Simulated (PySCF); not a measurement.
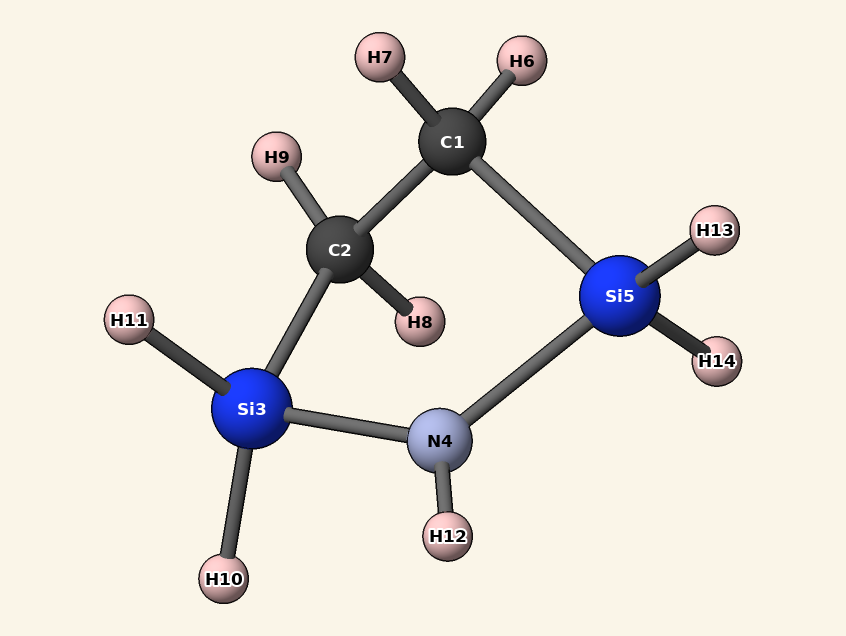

The questions are on isotropic NMR shieldings of the C atoms. Geometry: a distorted geometry made from a computed GFN2-xTB structure, not a minimum. Method: GIAO PBE0/pcSseg-1 NMR shielding, non-relativistic, gas phase (PySCF 2.14.0).

Give the isotropic NMR shieldings of the C atoms atom by atom.

| atom | σ (ppm) |
| --- | --- |
| C1 | 163.0 |
| C2 | 158.6 |

Time and hardware: the PBE0/pcSseg-1 NMR shielding run behind this (14 atoms in its input) took 16 s on one thread (processor not recorded).
